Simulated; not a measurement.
# Layer-resolved density of states of O/Co(0001)

The density of states of O/Co(0001), projected onto the atoms of each layer (PBE, 6 × 6 k-points in the plane). Symbols along the top name the layers, the dashed line is the Fermi level. The brightest or darkest 1 % of values share one colour.

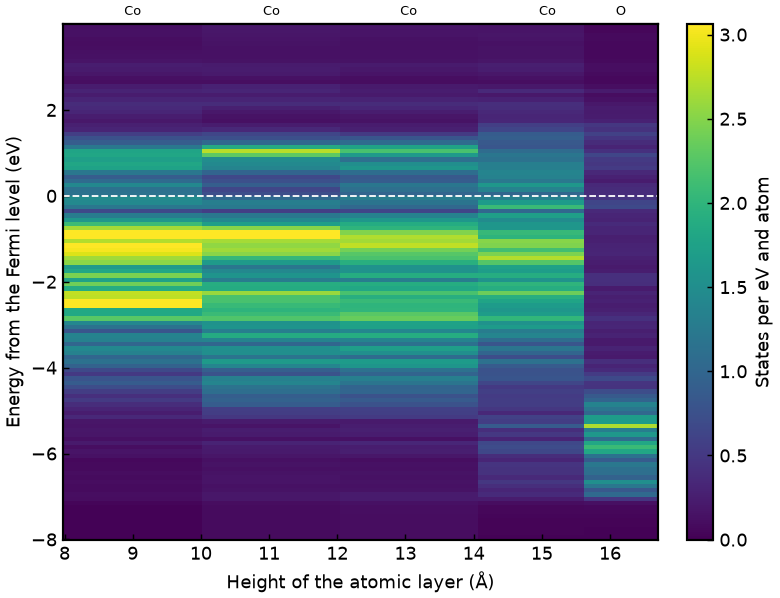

The filled O states in this window gather around −5.6 eV: 46 % of them lie within 0.75 eV of it. Within 1 eV of the Fermi level the Co layer at 9.0 Å has the most states, 1.67 per eV and atom, and the O layer at 16.2 Å the fewest, 0.41. There is one O atom to 10.9 Å² of surface. O sits on the upper face alone, in fcc hollows; whether it would rather sit elsewhere isn't told here. The lower face is bare.

Unless a measurement is named, the values are calculated.

Run time: 27 min on 4 threads of Arm Neoverse N1, shared host (relaxation of atoms and DOS, PBE, spin-polarised, Co8O, 18 atoms, k-mesh 6×6×1, cutoff 420 eV).
